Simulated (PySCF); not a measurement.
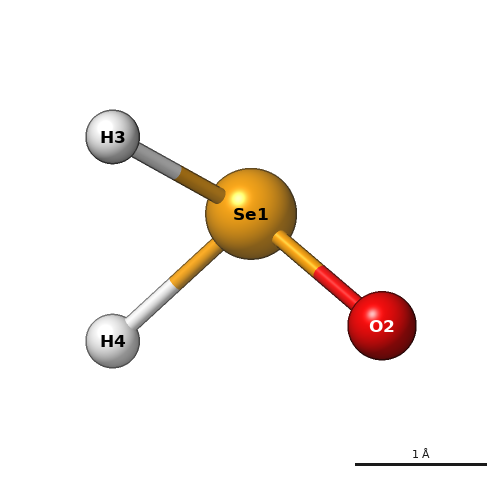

Orthographic view with a scale bar. The computed structure is the end point of a PBE0/def2-TZVP optimisation.

Write Cartesian coordinates in Å in the frame of the picture: x to the right, y up, z towards the viewer, origin at the mean of the atomic positions.

```xyz
4
H2OSe
Se   0.28   0.31  -0.35
O    1.28  -0.55   0.62
H   -0.78   0.90   0.55
H   -0.78  -0.66  -0.82
```

The run behind this (4 atoms in its input) took 17 s of wall time on 4 threads (processor not recorded).
